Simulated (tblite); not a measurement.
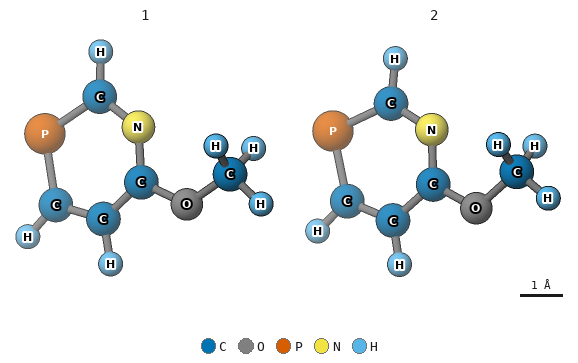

Two geometries of C5H6NOP, drawn at one scale. One is the start of a relaxation, the other its converged end. Style: ball-and-stick. Shown at a tilt.

These are results of tblite 0.8.0, GFN2-xTB geometry optimisation, gas phase, not measurements. 

### Which of the two is the end point?

Structure 2 is the relaxed one. The energy falls by 16.2 kcal/mol in 30 geometry steps. The atom that moves furthest after the best rigid fit is an H atom (0.23 Å). By element the largest moves are H 0.23 Å, C 0.18 Å, N 0.13 Å, O 0.10 Å, P 0.07 Å. Near-neighbour distances that change, for instance: C–H 1.131 → 1.092 Å, C–O 1.381 → 1.344 Å, C–C 1.372 → 1.404 Å, C–H 1.108 → 1.080 Å. Bond angles that change, for instance: P–C–N 115.7° → 128.9°, C–P–C 109.0° → 97.8°, C–O–C 126.2° → 116.4°. Cost: 0.14 s on 1 thread of Arm Neoverse V2, with other jobs on the host.
